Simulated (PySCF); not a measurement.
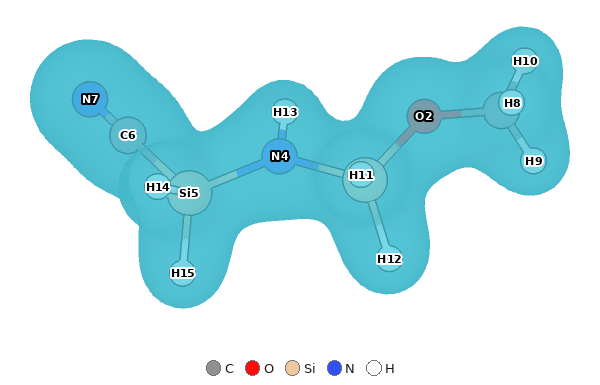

Figure. C₂H₈N₂OSi₂ (SMILES CO[SiH2]N[SiH2]C#N). Isosurface of the electron density at 0.2 e/Å³ (cyan), seen at an oblique angle.

Geometry: PBE0-D3(BJ)/def2-SVP.

All numbers below come from B3LYP/def2-SVPD, SCF density, gas phase (PySCF 2.14.0).

The calculation's input:

```
{"job": {"kind": "uv", "xc": "B3LYP", "basis": "def2-SVPD", "dynamic": true, "nstates": 6, "ntriplets": 0}, "charge": 0, "multiplicity": 1}
C     -3.102168     0.362524    -0.510198
O     -1.703031     0.412636    -0.532288
Si    -0.690320    -0.376600     0.514334
N      0.887458     0.074347    -0.051736
Si     2.475171    -0.359507     0.462391
C      3.648514     0.531319    -0.676799
N      4.372798     1.088890    -1.390219
H     -3.482940    -0.670843    -0.602618
H     -3.517132     0.800574     0.415805
H     -3.488775     0.942266    -1.361570
H     -0.897717    -1.857889     0.455453
H     -0.923188     0.059391     1.927125
H      0.837238     0.712772    -0.844242
H      2.769575    -1.815129     0.338692
H      2.801944     0.077275     1.849048
```

Command:

```sh
OMP_NUM_THREADS=1 python probes_run.py task.json out
```

What does this surface tell about the bonding?

Answer. At this value the surface is in one piece. It bridges the sampled C–N (1.16 Å), C–O (1.40 Å), Si–O (1.66 Å) and Si–N (1.72 Å) contacts, where the density stays above the isovalue. On the grid the lowest density along these lines, outside the cores, is 3.2 e/Å³ (C–N, 1.16 Å), 1.7 e/Å³ (C–O, 1.40 Å), 0.92 e/Å³ (Si–O, 1.66 Å) and 0.9 e/Å³ (Si–N, 1.72 Å).

Cost: the TDDFT B3LYP/def2-SVPD run behind this (15 atoms in its input) needed 28 s of wall time on one thread of Intel Xeon 6975P-C, with a peak memory of 0.92 GiB. The host was shared with other jobs.
